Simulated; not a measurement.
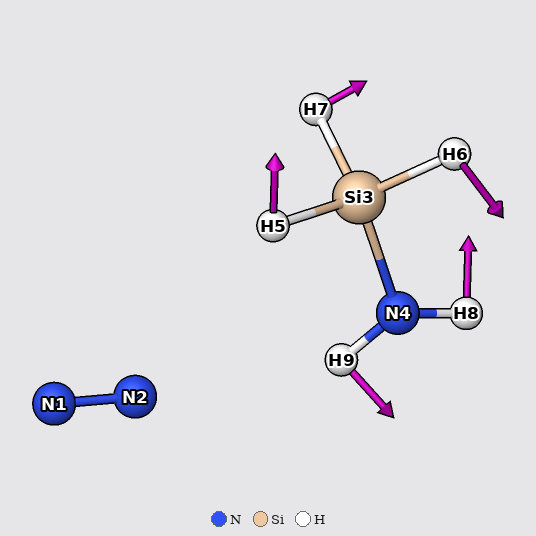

The arrows show one normal mode. Harmonic vibrations computed with RKS PBE0-D4/def2-TZVP at a stationary point of the same level.

Describe the motion.

Answer. Mostly angle bending.

Estimate its harmonic wavenumber.

Answer. 629 cm⁻¹; it is mode 8 of 21 counted from the lowest.

Time and hardware: the PBE0-D4/def2-TZVP vibrational analysis behind this (9 atoms in its input) took 57 s of wall time on 4 threads of Arm Neoverse V1. The host was shared, and the program was a development build.
